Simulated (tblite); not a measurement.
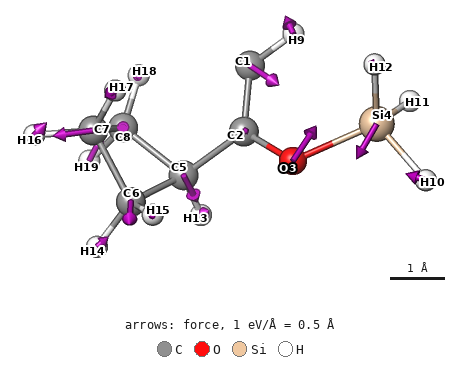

Starting geometry of C₆H₁₁OSi (multiplicity 2) with the computed forces as purple arrows. A ball-and-stick model, seen at a tilt.

Method: GFN2-xTB geometry optimisation, gas phase in tblite 0.8.0. 

Q: What follows when this structure is relaxed?

A: It isn't relaxed: the largest force vector, on O3, is 1.85 eV/Å. The final displacements have little in common with the starting forces (cosine between the two patterns 0.20). The largest move after the best rigid fit is that of H17, 1.46 Å. Largest moves by element: H 1.46 Å, O 0.66 Å, C 0.60 Å, Si 0.38 Å. Among the contacts that change: O3–Si4 1.737 → 1.621 Å, Si4–H10 1.499 → 1.455 Å, C2–O3 1.420 → 1.378 Å, C5–C6 1.507 → 1.546 Å. Among the angles between lasting bonds that change: C2–C1–H9 117.5° → 140.4°, C2–O3–Si4 122.1° → 133.4°, O3–Si4–H10 109.1° → 99.1°. Among other motions, torsion angles change about C2–O3 by about 35°, C2–C5 by about 25°, O3–Si4 by about 25°. After 140 geometry steps the energy has fallen by 20.8 kcal/mol. The run took 1.1 s on 1 thread of Arm Neoverse V1, on a shared host.
